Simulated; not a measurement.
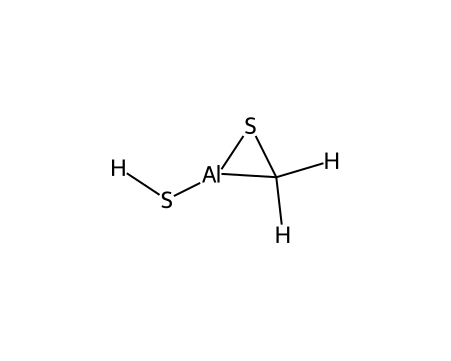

(Drawn from a calculation with the program.)

2D structure.

Q: Transcribe the drawing into SMILES.

A: [SH][Al]1[CH2][S]1

Q: What is the molecular formula?

A: CH3AlS2.

Q: An optimisation with PBE0-D4/def2-TZVP gave a structure of which point group?

A: Cs.

Run time: the PBE0-D4/def2-TZVP relaxation behind this (7 atoms in its input) needed 23 s (wall time) on 2 threads of AMD EPYC 7B13. The host was shared, so the time is rough. The program was a development build.
